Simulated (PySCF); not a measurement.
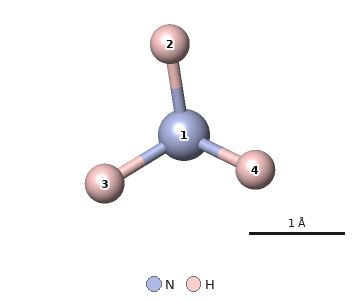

Figure 1. The structure as given in the input (ball-and-stick view, seen at a tilt; atoms are numbered from 1 in the order of the input).

## NH3: core-level calculation

System: NH3, SMILES N.
Method: delta-SCF UKS SCAN, cc-pCVTZ on the ionised atom, pcseg-1 elsewhere, spin-free X2C (PySCF 2.14.0).

Figures and captions count atoms from 1; the log counts them from 0 in places.

Input
```
{"job": {"kind": "xps", "basis": "cc-pCVTZ"}, "charge": 0, "multiplicity": 1}
N     -0.286666    -0.001050    -0.075089
H      0.311137    -0.119647    -0.892752
H      0.041200     0.852756     0.375917
H     -0.027523    -0.756616     0.559004
```

The first line tells a small driver script what to run in PySCF; the rest is the geometry in Å.

Run as:
```bash
OMP_NUM_THREADS=1 python <driver script> task.json out
```

The program's output
```
ground state, core basis on atom 0 (N), 58 functions
  cycle   1  E = -56.53249224  |g| = 4.38e-01
  cycle   2  E = -56.47851005  |g| = 6.76e-01
  cycle   3  E = -56.57356590  |g| = 2.42e-02
  cycle   4  E = -56.57363329  |g| = 5.36e-03
  cycle   5  E = -56.57363634  |g| = 1.47e-03
  cycle   6  E = -56.57363739  |g| = 4.51e-05
  E(ground) = -56.57289670 Eh
hole in N 1s of atom 0
  cycle   1  E = -41.01507863  |g| = 1.83e+00
  cycle   2  E = -40.68115450  |g| = 1.84e+00
  cycle   3  E = -41.64464475  |g| = 2.90e-01
  cycle   4  E = -41.66751915  |g| = 1.90e-02
  cycle   5  E = -41.66765040  |g| = 8.54e-03
  cycle   6  E = -41.66768130  |g| = 1.51e-03
  cycle   7  E = -41.66768455  |g| = 6.01e-04
  cycle   8  E = -41.66768440  |g| = 1.38e-04
  E(ion) = -41.66682694 Eh   <S^2> = 0.7642   hole on atom = 1.000   binding energy = 405.615 eV
```

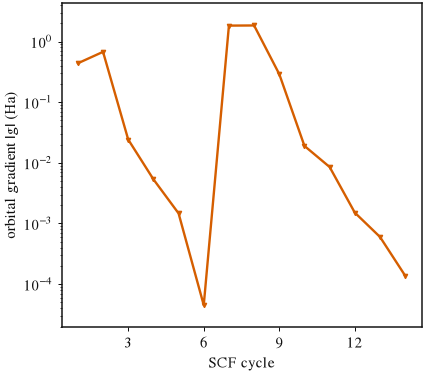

Figure 2. Convergence of the self-consistent field: orbital gradient |g| against the SCF cycle. All cycles printed in the log are drawn one after another.

Summary

- outcome: converged
- hardware: 1 CPU thread, shared host
- wall time: 0.89 s
- peak memory: 0.25 GiB

Hardware used: one thread of Arm Neoverse V1. The machine was shared with other jobs.
